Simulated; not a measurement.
# Run report: CaCSe3, single-point calculation

- system: CaCSe3 (Pm-3m, 5 atoms in the cell)
- method: DFT LDA, scalar-relativistic, plane waves, PAW, no spin polarisation

It belongs to a series of runs on one base structure; here: volume × 1.054 of the coarse rest volume. Figures and captions count atoms from 1; the log counts them from 0 in places.

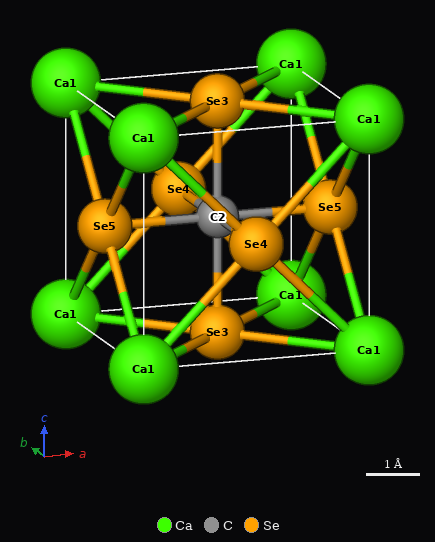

Figure 1. The structure as given in the input (ball-and-stick view of the cell of the calculation, seen slightly off an axis; atoms are numbered from 1 in the order of the input).

Key numbers

| quantity | value |
| --- | --- |
| outcome | converged |
| space group (tolerance 0.01 Å) | Pm-3m (221) |
| electrons treated | 62 |
| free energy | −18164.7756 eV |
| Fermi energy | 9.776 eV |
| gap on the k-point mesh | none (metallic) |
| pressure | −4.72 GPa |
| largest force (length of the vector) | under 0.001 eV/Å |
| hardware | 1 thread of Arm Neoverse N1, 54 GiB of memory available, shared host |
| wall time | 15 s |
| peak memory | 0.45 GiB |

Remarks

Results for this metal are sensitive to the k-point mesh.

Input file
```yaml
crystal:
  lattice:
    - [4.5554, 0.0, 0.0]
    - [0.0, 4.5554, 0.0]
    - [0.0, 0.0, 4.5554]
  atoms:
    - { symbol: Ca, position: [0.0, 0.0, 0.0] }
    - { symbol: C, position: [0.5, 0.5, 0.5] }
    - { symbol: Se, position: [0.5, 0.5, 0.0] }
    - { symbol: Se, position: [0.5, 0.0, 0.5] }
    - { symbol: Se, position: [0.0, 0.5, 0.5] }
basis:
  ecutwfc: 420
kpoints:
  mp_grid: { grid: [8, 8, 8] }
hamiltonian:
  xc: lda
scf:
  occupations: { method: fermi_dirac, width: 0.15 }
output:
  forces: true
  stress: true
  eigenvalues: true
```

Command:
```bash
dft run input.yaml --threads 1 --pin off --max-ram 1280MiB --backend cpu --events-out ev --progress --plain --runs-dir out
```

What the program printed
```
band count auto-derived: 39 (N_el = 62.0; filled up to band 31; 38 by the electrons, moments and atoms)
Engine: dft, aarch64-unknown-linux-gnu
Pseudopotentials: kind: paw
Pseudopotential: Ca, paw, valence charge 10, recommended cutoff 420 eV (normal), Ca.paw
Pseudopotential: C, paw, valence charge 4, recommended cutoff 420 eV (normal), C.paw
Pseudopotential: Se, paw, valence charge 16, recommended cutoff 420 eV (normal), Se.paw
Functional definition: SPW92
  exchange = slater_x
  correlation = pw_c
Crystal: 5 atoms, lattice volume = 94.532 Å³
Basis set: ecut = 420 eV, 1839 PW (Γ)
Bands: 39, of which v1, the nominal top of the filled ones, is band 31 counted from 1 (30 counted from 0)
Symmetry: 48 space group operations
Space group: Pm-3m (ITA 221), of the structure as read, at distance tolerance 4.6e-5 Å
k-points: 35 of 512
Non-local potential: Ca, projectors of the file, l = 0: 3, l = 1: 2, l = 2: 2
Non-local potential: C, projectors of the file, l = 0: 2, l = 1: 2, l = 2: 1
Non-local potential: Se, projectors of the file, l = 0: 2, l = 1: 2, l = 2: 3, l = 3: 1
PAW form: soft (Blöchl's): semilocal exchange-correlation on the pseudo side does not see the compensation charge
PAW frozen core: Ca, regenerated for the run's functional, and the local potential with it (the file was generated under x = pbe(κ = 0.804, μ = 0.2195149727645171), c = pbe(β = 0.06672455060314922))
PAW frozen core: C, regenerated for the run's functional, and the local potential with it (the file was generated under x = pbe(κ = 0.804, μ = 0.2195149727645171), c = pbe(β = 0.06672455060314922))
PAW frozen core: Se, regenerated for the run's functional, and the local potential with it (the file was generated under x = pbe(κ = 0.804, μ = 0.2195149727645171), c = pbe(β = 0.06672455060314922))
PAW one-centre angular grid: Ca, 110 points (default); XC on 64 Gauss nodes
PAW one-centre angular grid: C, 110 points (default); XC on 64 Gauss nodes
PAW one-centre angular grid: Se, 590 points (default); XC on 64 Gauss nodes
Initial density: superposition of atomic densities (neutral atoms: chi_scale 0, normalization atom), corrected by the library's trained network
Initial wavefunctions: pseudopotential atomic-orbital guess
Functional: x = slater, c = lda
SCF iter   1: F=—  HF=-18164.788940 eV  |F-HF|=—  |Δ(HF+E_count)|=         —  Δρ=6.48e-3  dr2=6.46e-2  ethr=1.77e-3  ⟨swp⟩=7.3  Hψ=5970  notcnv=0
preconditioner: auto → Kerker (q_TF=auto, 2.543 Å⁻¹)  [metal: Δε(μ)=0.009 eV  Ē_g=9.436 eV  σ=0.150 eV  W_gap=0.02  n_scr=26 (ndim 8)  ℏωp=18.7 eV  f_vac=0.000  D(μ)=2.47/eV (n_scr^D=18)]
SCF iter   2: F=—  HF=-18164.780284 eV  |F-HF|=—  |Δ(HF+E_count)|=   8.66e-3  Δρ=3.71e-3  dr2=2.53e-2  ethr=1.04e-4  ⟨swp⟩=1.0  Hψ=1645  notcnv=0
SCF iter   3: F=—  HF=-18164.775954 eV  |F-HF|=—  |Δ(HF+E_count)|=   4.33e-3  Δρ=7.75e-4  dr2=1.09e-3  ethr=4.07e-5  ⟨swp⟩=2.0  Hψ=1571  notcnv=0
SCF iter   4: F=—  HF=-18164.775677 eV  |F-HF|=—  |Δ(HF+E_count)|=   2.77e-4  Δρ=3.02e-4  dr2=2.15e-4  ethr=1.75e-6  ⟨swp⟩=3.0  Hψ=2536  notcnv=0
SCF iter   5: F=—  HF=-18164.775600 eV  |F-HF|=—  |Δ(HF+E_count)|=   7.72e-5  Δρ=1.10e-4  dr2=3.10e-5  ethr=3.47e-7  ⟨swp⟩=2.0  Hψ=2420  notcnv=0
SCF iter   6: F=—  HF=-18164.775591 eV  |F-HF|=—  |Δ(HF+E_count)|=   8.25e-6  Δρ=3.95e-5  dr2=1.79e-6  ethr=5.01e-8  ⟨swp⟩=3.0  Hψ=2550  notcnv=0
SCF iter   7: F=—  HF=-18164.775591 eV  |F-HF|=—  |Δ(HF+E_count)|=   6.92e-7  Δρ=1.05e-5  dr2=1.47e-7  ethr=2.89e-9  ⟨swp⟩=3.0  Hψ=2565  notcnv=0
SCF iter   8: F=-18164.775591 eV  HF=-18164.775591 eV  |F-HF|=1.93e-9  |Δ(HF+E_count)|=   1.80e-8  Δρ=2.14e-6  dr2=4.88e-9  ethr=1.61e-10  ⟨swp⟩=4.9  Hψ=4733  notcnv=0
SCF 1 converged in 8 iterations: F = -18164.775591 eV  dr2 = 4.88e-9
  greatest PAW one-centre occupation: 1.000 electrons in one spin orbital (limit 2), on the Se atom at site 4 (counted from 0), in its partial waves of l = 2
```

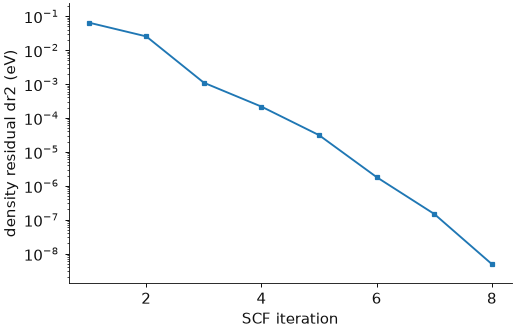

Figure 2. Convergence of the self-consistent field: density residual dr2 against the SCF iteration. The residual falls at every step.

```
SCF converged after 8 iterations
Free energy (F): -18164.775591 eV
Harris-Foulkes:  -18164.775591 eV  (|F-HF|=1.93e-9)
Internal energy: -18164.586903 eV  (E = F + TS)
E sigma→0 (E₀):  -18164.681247 eV
Entropy (-TS):   -0.188688 eV (-37.738 meV/atom)
Fermi energy:    9.775869 eV
--- Per-component energies (eV) ---
  E_band       = -1184.804876
  E_kinetic    = 715.033191
  E_local      = -7555.374103  (includes V_loc(G=0)·N_el)
  E_nonlocal   = -1668.942059
  E_hartree    = 3641.742863
  E_xc         = -493.026016
  E_vxc        = -523.843416  (∫ρ·V_xc dr)
  E_paw        = -6389.216408  (= ΣΔE_a)
  E_vpaw       = 564.840654  (= ΣTr[D̂ρ^β])
  E_aug_tail   = -0.001854  (compensation charges beyond the density's cutoff)
  E_ewald      = -6421.800603
  E_core_change = 6.998085  (= ΣΔE_core)
  E_smearing   = -0.188688  (= −TS)
  E_closure    = -0.000000  (closes the sum)
  Σ components = -18164.775591   (vs F -18164.775591, Δ=0.00e0)
--- Forces (eV/Å), atoms counted from 1 ---
  atom   1  Ca     0.00000000     0.00000000    -0.00000000
  atom   2  C      0.00000000    -0.00000000     0.00000000
  atom   3  Se    -0.00000000    -0.00000000     0.00000000
  atom   4  Se    -0.00000000    -0.00000000    -0.00000000
  atom   5  Se     0.00000000    -0.00000000     0.00000000
  max |Σ_I F_I| component: 1.89e-29 eV/Å
--- Stress (GPa, compression-positive) ---
       -4.715438       0.000000       0.000000
        0.000000      -4.715438       0.000000
        0.000000       0.000000      -4.715438
  P = ⅓ Tr σ = -4.7154 GPa (-47.154 kbar)
--- Band table (eV; the first three rows and the last of 35) ---
  k-point 0: bands = ["-38.2481", "-38.2429", "-38.2429", "-38.1936", "-38.1936", "-38.1936", "-38.1855", "-38.1855", "-38.1855", "-38.0234", "-38.0234", "-38.0234", "-38.0214", "-38.0214", "-38.0173", "-30.6076", "-11.8539", "-11.8539", "-11.8539", "-6.0245", "-2.0517", "-2.0517", "2.9585", "3.2688", "3.2688", "3.2688", "8.8189", "8.8189", "8.8189", "9.0704", "9.0704", "9.0704", "12.2609", "12.2609", "12.8019", "12.8019", "12.8019", "13.0319", "16.6876"]
  k-point 1: bands = ["-38.2479", "-38.2430", "-38.2429", "-38.1936", "-38.1933", "-38.1933", "-38.1858", "-38.1858", "-38.1855", "-38.0234", "-38.0234", "-38.0234", "-38.0214", "-38.0212", "-38.0175", "-30.6075", "-11.8589", "-11.8534", "-11.8534", "-5.9454", "-2.2525", "-2.0394", "2.3594", "3.3128", "3.3128", "4.2682", "8.5250", "8.6152", "8.6152", "8.7839", "8.9796", "8.9796", "12.4204", "12.7031", "12.8530", "13.1174", "13.1174", "13.4818", "15.9837"]
  k-point 2: bands = ["-38.2474", "-38.2435", "-38.2429", "-38.1936", "-38.1924", "-38.1924", "-38.1866", "-38.1866", "-38.1854", "-38.0234", "-38.0234", "-38.0234", "-38.0214", "-38.0208", "-38.0178", "-30.6072", "-11.8708", "-11.8523", "-11.8523", "-5.7236", "-2.7517", "-2.0095", "2.0192", "3.4268", "3.4268", "5.6159", "7.9826", "8.1261", "8.1261", "8.3473", "8.8443", "8.8443", "12.8096", "12.9874", "13.6223", "13.8485", "13.8485", "14.3582", "14.4469"]
  k-point 34: bands = ["-38.2446", "-38.2446", "-38.2446", "-38.1902", "-38.1902", "-38.1902", "-38.1888", "-38.1888", "-38.1888", "-38.0248", "-38.0227", "-38.0227", "-38.0199", "-38.0199", "-38.0199", "-30.6054", "-11.8703", "-11.8703", "-11.8703", "-3.3322", "-3.3322", "-3.3322", "-2.2153", "5.0896", "5.0896", "5.0896", "9.9657", "9.9657", "9.9657", "10.0538", "10.0538", "10.9702", "10.9702", "10.9702", "11.8539", "12.0061", "13.6924", "13.6924", "13.6924"]
```

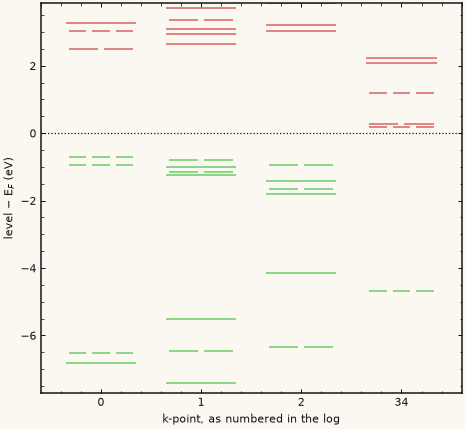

Figure 3. Kohn–Sham levels near the Fermi level (dotted) at the few k-points that the log prints; levels within 0.02 eV of each other stand side by side. The system is metallic on the full mesh.
